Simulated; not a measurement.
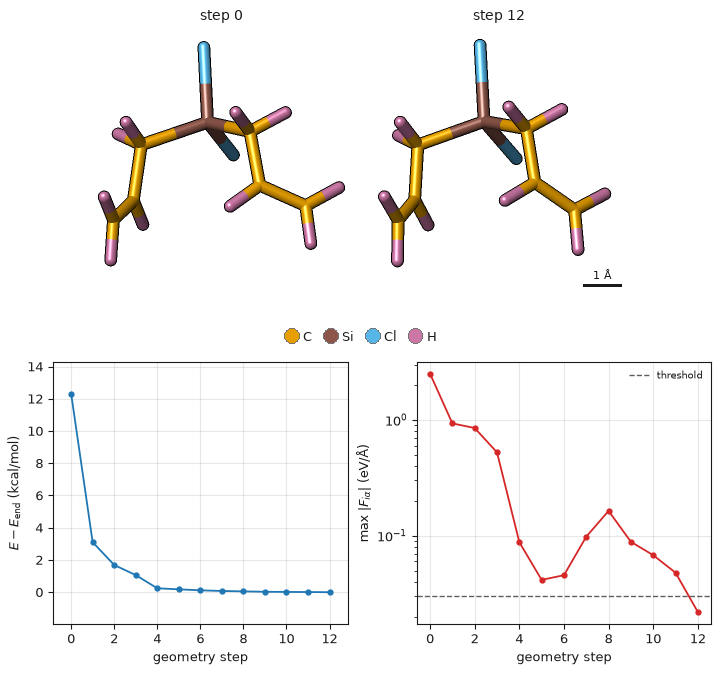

First and last geometry of a relaxation of C6H10Cl2Si (coarse preliminary run), with the history of the run. A stick model, seen at a tilt.

The start comes from a force field.

These are results of RKS PBE-D4/def2-SVP, not measurements. Settings: force threshold 0.03 eV/Å; at most 200 steps.

> Did the run converge, and what did it change?

It converged. The largest move after the best rigid fit is that of an H atom, 0.53 Å. Largest moves by element: H 0.53 Å, C 0.29 Å, Cl 0.21 Å, Si 0.08 Å. Some distances before and after: Cl–Si 1.985 → 2.085 Å, C–Si 1.833 → 1.890 Å, C–H 1.053 → 1.104 Å, Cl–Si 2.049 → 2.089 Å. Among the angles between lasting bonds that change: C–C–H 104.4° → 112.1°, C–C–H 105.0° → 111.4°, C–C–H 127.1° → 121.7°. Over 12 geometry steps the energy falls by 12.3 kcal/mol. Largest force component: 2.5 eV/Å at the start, 0.022 eV/Å at the end.

Run time: the run behind this (19 atoms in its input) needed 34 s on one NVIDIA H100 GPU, with 6 threads (processor not recorded). The GPU was shared with other jobs. The program was a development build.
